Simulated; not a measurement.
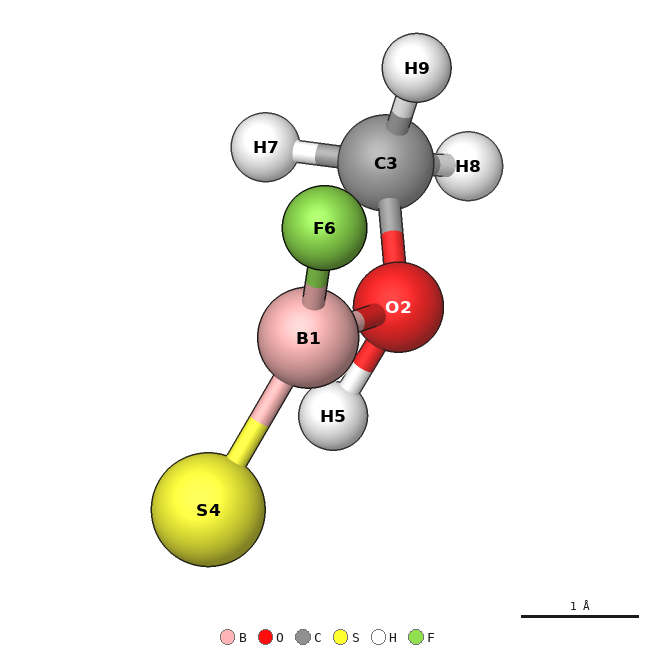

The picture comes from a calculation with the program.

The atoms are numbered. Geometry: start.

Which atoms are bonded, and how long are the bonds?

| bond | length (Å) |
| --- | --- |
| B1–O2 | 1.505 |
| B1–S4 | 1.724 |
| B1–F6 | 1.320 |
| O2–C3 | 1.432 |
| O2–H5 | 1.131 |
| C3–H7 | 1.100 |
| C3–H8 | 1.097 |
| C3–H9 | 1.097 |

Time and hardware: a run of the PBE0-D4/def2-SVP calculation behind this (9 atoms in its input) needed 40 s on 4 threads of Arm Neoverse V1. The host was shared, so the time is rough. The program was a development build.
